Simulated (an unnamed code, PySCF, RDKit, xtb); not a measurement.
**C3H9AlF2O: ranking a sample of isomers**

Which of a sample of isomers of C3H9AlF2O is the most stable in the gas at 298.15 K, and what are its properties? The sample is small against all isomers, and the most stable one of this formula need not be in it.

The funnel: GFN2-xTB relaxations, single points with a density functional, relaxations at B3LYP-D3(BJ)/def2-SVP, harmonic vibrations (at GFN2-xTB), and a last energy at a higher level. All values are calculated.

## 1. Drawing up candidates

Isomers were taken from a list of plausible structures; this is a sample, not all of them. That gives 6 candidates.

```
label                    SMILES     spin
 c098   C[O+](C)[AlH2-][CH](F)F  singlet
 c221  C[O+]([AlH3-])[C@H](F)CF  singlet
 c400    C[O+](CF)[AlH2-][CH2]F  singlet
 c484      C[O+]([AlH3-])CC(F)F  singlet
 c732        FCC[O+]([AlH3-])CF  singlet
 c858  C[C@H](F)[O+]([AlH3-])CF  singlet
```

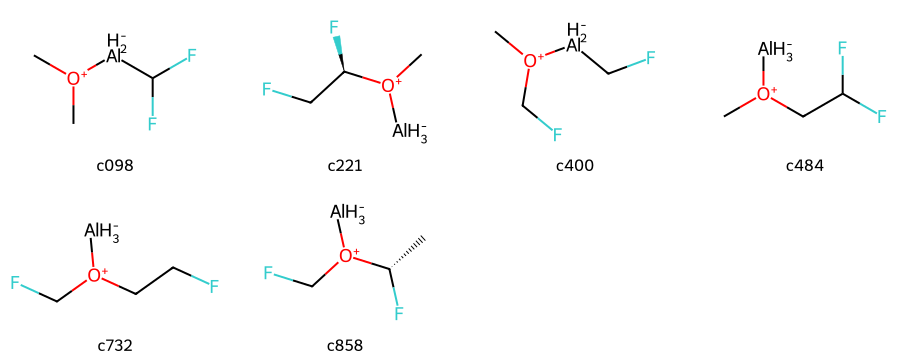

Structural formulas of the candidates.

Candidates are built by distance geometry, with a force field where one applies, in up to four conformers (letters a to d).

## 2. First filter: tight binding

All 23 starts are relaxed the same way. One of them, c858a (taken from a list of plausible isomers, embedded by distance geometry and UFF), in full:

The input, start.xyz:

```xyz
16
c858a
C      0.364251     2.033831    -0.774780
C     -0.273654     1.922346     0.643098
C     -1.515868     0.470709     2.021146
Al     0.953577    -0.436373     1.464648
F      0.515565     2.487106     1.600556
F     -2.741757     0.959628     1.596443
O     -0.579788     0.523099     1.017405
H      0.457556     3.090946    -1.034432
H      1.381440     1.602269    -0.756259
H     -0.295559     1.503894    -1.468589
H     -1.243949     2.535257     0.570703
H      2.253973     0.469673     1.306226
H      1.045900    -1.714230     0.505121
H      0.779414    -0.906127     2.987185
H     -1.739237    -0.551698     2.305226
H     -1.261983     1.092021     2.895137
```

On the command line:

```sh
$ xtb start.xyz --gfn 2 --opt
```

The log of the run, cut to the lines that bear on the results:

```text
* xtb version 6.7.1
[...]
          :  # basis functions                  43          :
[...]
          :  # electrons                        44          :
[...]
          :  Hamiltonian                  GFN2-xTB          :
[...]
          :  net charge                          0          :
          :  unpaired electrons                  0          :
[...]
   *** convergence criteria satisfied after 12 iterations ***
[...]
   *** GEOMETRY OPTIMIZATION CONVERGED AFTER 35 ITERATIONS ***
[...]
   *** convergence criteria satisfied after 3 iterations ***
[...]
         ::                     SUMMARY                     ::
         :::::::::::::::::::::::::::::::::::::::::::::::::::::
         :: total energy             -25.654370132773 Eh    ::
         :: gradient norm              0.000955438722 Eh/a0 ::
         :: HOMO-LUMO gap              6.284309510512 eV    ::
         ::.................................................::
         :: SCC energy               -25.820060413019 Eh    ::
         :: -> isotropic ES            0.073062915229 Eh    ::
         :: -> anisotropic ES          0.008135790212 Eh    ::
         :: -> anisotropic XC         -0.015332039488 Eh    ::
         :: -> dispersion             -0.010704332785 Eh    ::
         :: repulsion energy           0.165690280246 Eh    ::
         :: add. restraining           0.000000000000 Eh    ::
         :: total charge              -0.000000000000 e     ::
         :::::::::::::::::::::::::::::::::::::::::::::::::::::
[...]
        22        2.0000           -0.3922309             -10.6731 (HOMO)
        23                         -0.1612868              -4.3888 (LUMO)
[...]
          | TOTAL ENERGY              -25.654370132773 Eh   |
          | GRADIENT NORM               0.000955438722 Eh/α |
          | HOMO-LUMO GAP               6.284309510512 eV   |
           -------------------------------------------------
[...]
```

## 3. Distinct minima at GFN2-xTB

23 of the 23 relaxations converged; 2 ended on a minimum already found. 21 distinct structures remain:

```
label  start                          SMILES after     spin  energy (kcal/mol)           note
c858a  drawn              C[C@H](F)[O+]([AlH3-])CF  singlet                0.0               
c858b  drawn              C[C@H](F)[O+]([AlH3-])CF  singlet                0.1               
c858c  drawn              C[C@H](F)[O+]([AlH3-])CF  singlet                3.3               
c732d  drawn                    FCC[O+]([AlH3-])CF  singlet                5.0               
c484d  drawn                  C[O+]([AlH3-])CC(F)F  singlet                6.4               
c732b  drawn                    FCC[O+]([AlH3-])CF  singlet                6.6               
c732a  drawn                    FCC[O+]([AlH3-])CF  singlet                6.7               
c221a  drawn              C[O+]([AlH3-])[C@H](F)CF  singlet                7.5               
c221b  drawn              C[O+]([AlH3-])[C@H](F)CF  singlet                7.6               
c732c  drawn                    FCC[O+]([AlH3-])CF  singlet                7.8               
c221d  drawn              C[O+]([AlH3-])[C@H](F)CF  singlet                8.5               
c221c  drawn              C[O+]([AlH3-])[C@H](F)CF  singlet                9.8               
c484b  drawn                  C[O+]([AlH3-])CC(F)F  singlet                9.9               
c484c  drawn                  C[O+]([AlH3-])CC(F)F  singlet               10.1               
c098c  drawn               C[O+](C)[AlH2-][CH](F)F  singlet               16.0               
c098a  drawn               C[O+](C)[AlH2-][CH](F)F  singlet               16.8               
c098b  drawn               C[O+](C)[AlH2-][CH](F)F  singlet               17.9               
c400d  drawn  [CH3][O]([CH2][F])[AlH2]1[CH2][F]1 ‡  singlet               18.3  bonds changed
c400b  drawn  [CH3][O]([CH2][F])[AlH2]1[CH2][F]1 ‡  singlet               18.9  bonds changed
c400c  drawn                C[O+](CF)[AlH2-][CH2]F  singlet               20.9               
c400a  drawn                C[O+](CF)[AlH2-][CH2]F  singlet               21.8
```

‡ marks the bonded skeleton alone, with all bonds drawn single: no Lewis structure was assigned that passes a check against the bond lengths.

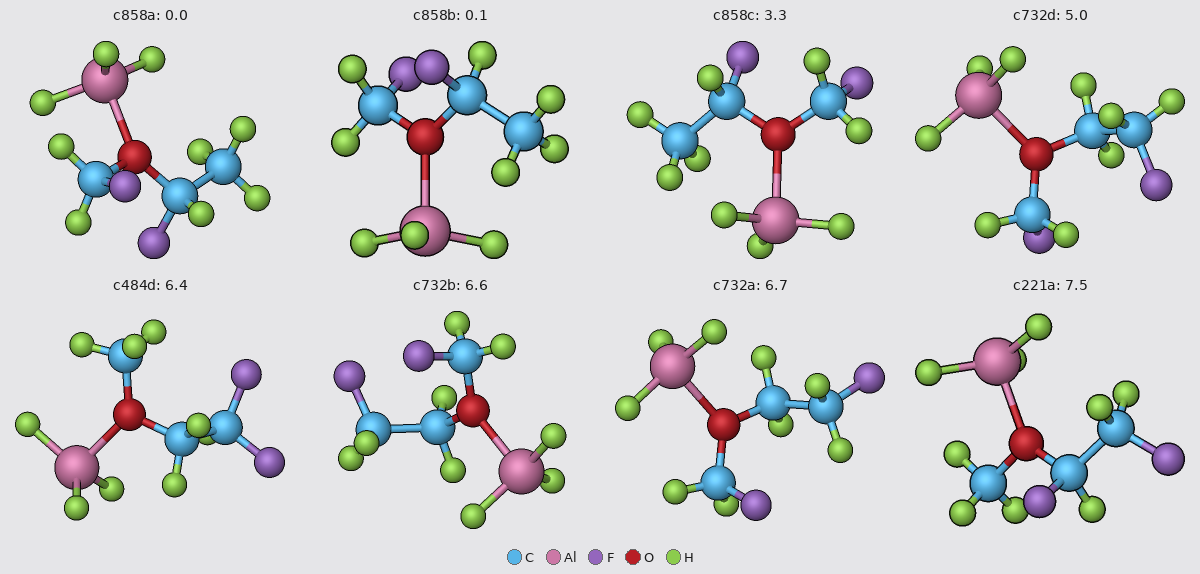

The 8 lowest minima that did not fall apart, with their GFN2-xTB energies in kcal/mol.

## 4. Single points on the low minima

A choice of the minima (the low ones first, few conformers of a pattern, up to a cap) and the lowest that fell apart get a single point at r2SCAN-D4/def2-SVP on the tight-binding geometry, and one at HF/STO-3G for comparison. The lowest singlets are also tried as triplets at the same geometry (label ending in t). Within 30 kcal/mol but not screened, among others: c858c, c732a, c732c, c221d, c221c, c484c, c098b. The first, c858a:

The input, input.yaml:

```yaml
basis:
  gaussian: {orbitals: def2-SVP}
crystal:
  periodic: [false, false, false]
  atoms:
    - {symbol: C, position_ang: [0.612709, 2.198517, -0.496156]}
    - {symbol: C, position_ang: [-0.442486, 2.024305, 0.567716]}
    - {symbol: C, position_ang: [-1.344471, 0.495085, 2.100504]}
    - {symbol: Al, position_ang: [0.886403, -0.733495, 1.271121]}
    - {symbol: F, position_ang: [-0.283897, 2.981000, 1.543027]}
    - {symbol: F, position_ang: [-2.519169, 0.361728, 1.430719]}
    - {symbol: O, position_ang: [-0.329679, 0.774340, 1.194910]}
    - {symbol: H, position_ang: [0.508645, 3.181629, -0.946542]}
    - {symbol: H, position_ang: [1.596567, 2.105564, -0.042192]}
    - {symbol: H, position_ang: [0.492149, 1.428339, -1.252384]}
    - {symbol: H, position_ang: [-1.464185, 2.157767, 0.175958]}
    - {symbol: H, position_ang: [1.941889, -0.320988, 0.200852]}
    - {symbol: H, position_ang: [-0.187896, -1.828235, 0.910273]}
    - {symbol: H, position_ang: [1.214852, -0.574829, 2.811052]}
    - {symbol: H, position_ang: [-1.106163, -0.465402, 2.572025]}
    - {symbol: H, position_ang: [-1.475387, 1.297025, 2.837952]}
hamiltonian: {xc: {name: r2SCAN}, dispersion: d4}
scf: {lower_state_search: "off"}
```

On the command line:

```sh
$ dft run input.yaml --threads 4 --pin off --max-ram 7830MiB --events-out events.jsonl --progress --plain --runs-dir runs
```

The log of the run, cut to the lines that bear on the results:

```text
Warning: RAYON_NUM_THREADS=4 ignored (pool sized by the plan → 4); use --threads N
Functional definition: r2SCAN
  name "r2SCAN"
[...]
1628 factors; their error is unknown
[...]
mean field -17318.55018209 eV, -636.4449802568 hartree, gradient 4.2e-6 eV, S^2 0.000000; 0 other end points of the search recorded, 0 dependent functions left out
reference -17318.55019431 eV, -636.4449807060 hartree; 33, 33 occupied and 114, 114 virtual orbitals, 1628 factors
Total energy: -17318.64126902 eV, -636.4483276399 hartree
Checks for a lower state left out: stability, starts, cluster_reference, orbital_swaps, neighbouring_geometries, increment
```

It took 2.1 s on 4 threads of Arm Neoverse V1, shared host; peak memory 0.2 GiB.

Relative energies in kcal/mol, each column from its lowest structure that stays in one piece:

```
 label                                SMILES     spin  GFN2-xTB  HF/STO-3G  r2SCAN-D4/def2-SVP
 c858b              C[C@H](F)[O+]([AlH3-])CF  singlet       0.1        3.6                 0.0
 c858a              C[C@H](F)[O+]([AlH3-])CF  singlet       0.0        7.3                 2.3
 c484d                  C[O+]([AlH3-])CC(F)F  singlet       6.4        8.3                 5.8
 c484b                  C[O+]([AlH3-])CC(F)F  singlet       9.9       11.2                 9.0
 c732d                    FCC[O+]([AlH3-])CF  singlet       5.0       11.6                 9.9
 c732b                    FCC[O+]([AlH3-])CF  singlet       6.6       13.2                10.8
 c221a              C[O+]([AlH3-])[C@H](F)CF  singlet       7.5       13.5                11.8
 c098c               C[O+](C)[AlH2-][CH](F)F  singlet      16.0        4.5                12.4
 c221b              C[O+]([AlH3-])[C@H](F)CF  singlet       7.6       13.3                12.5
 c400a                C[O+](CF)[AlH2-][CH2]F  singlet      21.8        0.0                13.0
 c098a               C[O+](C)[AlH2-][CH](F)F  singlet      16.8        6.1                15.5
 c400c                C[O+](CF)[AlH2-][CH2]F  singlet      20.9       12.5                15.7
 c400b  [CH3][O]([CH2][F])[AlH2]1[CH2][F]1 ‡  singlet      18.9       11.5                16.7
 c400d  [CH3][O]([CH2][F])[AlH2]1[CH2][F]1 ‡  singlet      18.3       11.9                16.8
c858bt              C[C@H](F)[O+]([AlH3-])CF  triplet         –          –               143.8
c484dt                  C[O+]([AlH3-])CC(F)F  triplet         –          –               144.3
```

‡ marks the bonded skeleton alone, with all bonds drawn single: no Lewis structure was assigned that passes a check against the bond lengths.

## 5. Refinement at B3LYP-D3(BJ)/def2-SVP

6 candidates are relaxed at B3LYP-D3(BJ)/def2-SVP (chosen among the lowest in one piece, one conformer a pattern). The first, c858b:

The input, input.yaml:

```yaml
crystal:
  periodic: [false, false, false]
  atoms:
    - {symbol: C, position_ang: [1.424671, -1.589696, -2.165834]}
    - {symbol: C, position_ang: [1.791919, -0.334480, -1.415668]}
    - {symbol: C, position_ang: [0.894734, 1.503590, -0.273345]}
    - {symbol: Al, position_ang: [-1.032379, -0.681285, -0.502983]}
    - {symbol: F, position_ang: [2.686873, -0.628763, -0.415039]}
    - {symbol: F, position_ang: [1.090738, 2.384439, -1.292647]}
    - {symbol: O, position_ang: [0.667317, 0.238696, -0.800181]}
    - {symbol: H, position_ang: [0.866445, -2.248365, -1.500058]}
    - {symbol: H, position_ang: [0.807888, -1.335992, -3.022122]}
    - {symbol: H, position_ang: [2.333915, -2.085348, -2.496607]}
    - {symbol: H, position_ang: [2.293701, 0.408092, -2.056927]}
    - {symbol: H, position_ang: [-1.715229, 0.478075, 0.310293]}
    - {symbol: H, position_ang: [-1.445392, -0.886768, -2.002414]}
    - {symbol: H, position_ang: [-0.487223, -1.905303, 0.320299]}
    - {symbol: H, position_ang: [-0.008038, 1.800531, 0.269024]}
    - {symbol: H, position_ang: [1.791814, 1.534140, 0.359002]}
basis:
  gaussian: {orbitals: def2-SVP}
hamiltonian: {xc: {name: B3LYP}, dispersion: d3bj}
scf: {lower_state_search: "off"}
relax: {f_tol: 0.006}
```

On the command line:

```sh
$ dft run input.yaml --threads 4 --pin off --max-ram 7830MiB --events-out events.jsonl --progress --plain --runs-dir runs
```

The log of the run, cut to the lines that bear on the results:

```text
Warning: RAYON_NUM_THREADS=4 ignored (pool sized by the plan → 4); use --threads N
[...]
Functional definition: B3LYP
  name "B3LYP"
[...]
1589 factors; integrals over basis functions are off by at most 3.9e-4 eV
[...]
mean field -17325.46835807 eV, -636.6992185347 hartree, gradient 1.8e-6 eV, S^2 0.000000; 0 other end points of the search recorded, 0 dependent functions left out
[...]
Atom 12 at    -1.628705    -0.724442    -2.053977 Å, force    -0.001999    -0.001982     0.000770 eV/Å
Atom 13 at    -0.776076    -2.035084     0.179192 Å, force    -0.001825     0.001001     0.000174 eV/Å
Atom 14 at     0.093165     1.763399     0.394301 Å, force     0.000765     0.000309    -0.000715 eV/Å
Atom 15 at     1.906173     1.606856     0.194887 Å, force    -0.000798     0.000441    -0.000705 eV/Å
Dipole moment:     0.716806     0.192786    -0.169605 e Å
Checks for a lower state left out: stability, starts, cluster_reference, orbital_swaps, neighbouring_geometries, increment
```

Run time: 47 s. Hardware: 4 threads of Arm Neoverse V1, shared host; peak memory 0.39 GiB.

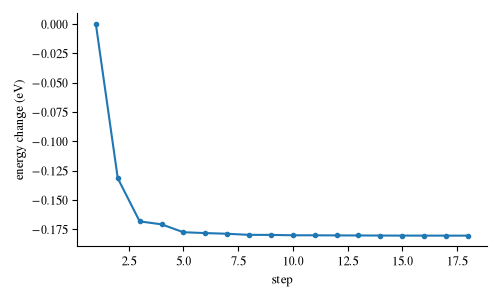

Energy along the run, all evaluated steps.

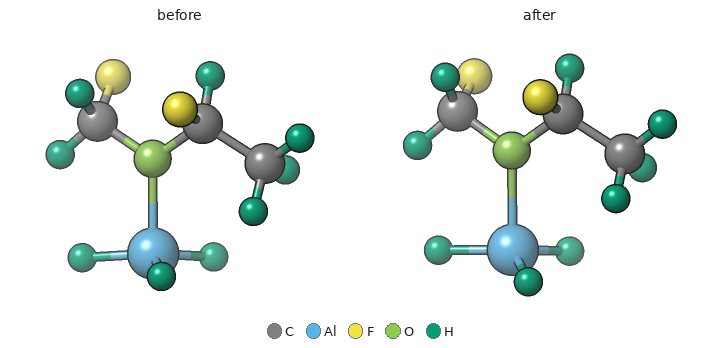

Before and after, at one scale.

After the run. Bond lengths: C1–C2 1.502 Å, C2–F5 1.369 Å, C3–F6 1.359 Å, C2–O7 1.436 Å, C3–O7 1.420 Å, Al4–O7 2.082 Å, C1–H8 1.099 Å, C1–H9 1.099 Å, C1–H10 1.099 Å, C2–H11 1.101 Å, Al4–H12 1.596 Å, Al4–H13 1.594 Å, Al4–H14 1.594 Å, C3–H15 1.097 Å, C3–H16 1.100 Å. Some angles: C1–C2–F5 110.9°, C1–C2–O7 111.0°, F5–C2–O7 107.0°, F6–C3–O7 109.1°, C2–O7–C3 113.5°, C2–O7–Al4 127.0°, C3–O7–Al4 119.3°, C1–C2–H11 112.9°, F5–C2–H11 107.6°, O7–C2–H11 107.0°.

## 6. The relaxed candidates

```
label     spin  r2SCAN-D4/def2-SVP (kcal/mol)  B3LYP-D3(BJ)/def2-SVP, relaxed (kcal/mol)  time
c858b  singlet                            0.0                                        0.0  47 s
c098c  singlet                           12.4                                        1.8  37 s
c484d  singlet                            5.8                                        4.2  33 s
c732d  singlet                            9.9                                        7.4  34 s
c400a  singlet                           13.0                                        7.4  71 s
c221a  singlet                           11.8                                       10.0  49 s
```

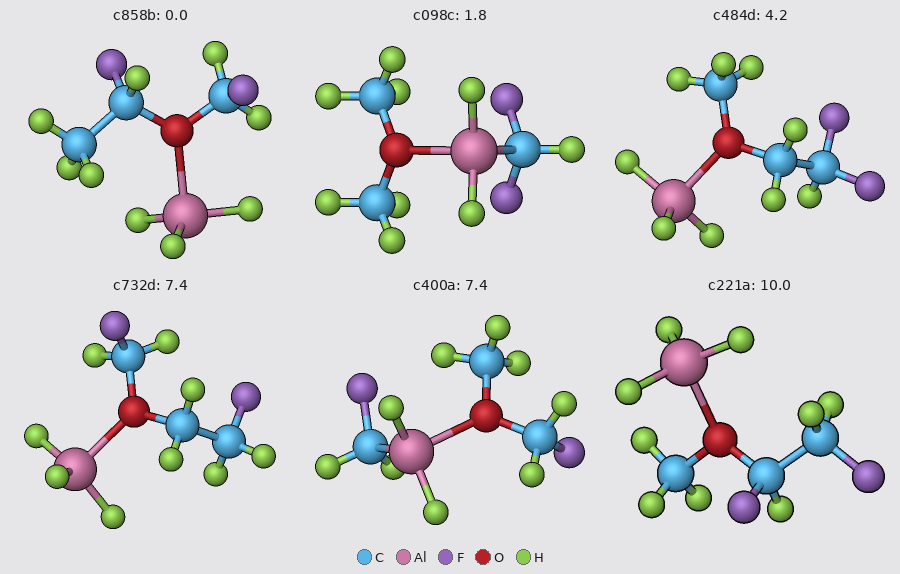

The relaxed structures, with energies at B3LYP-D3(BJ)/def2-SVP in kcal/mol.

[end of part 1 of 3]
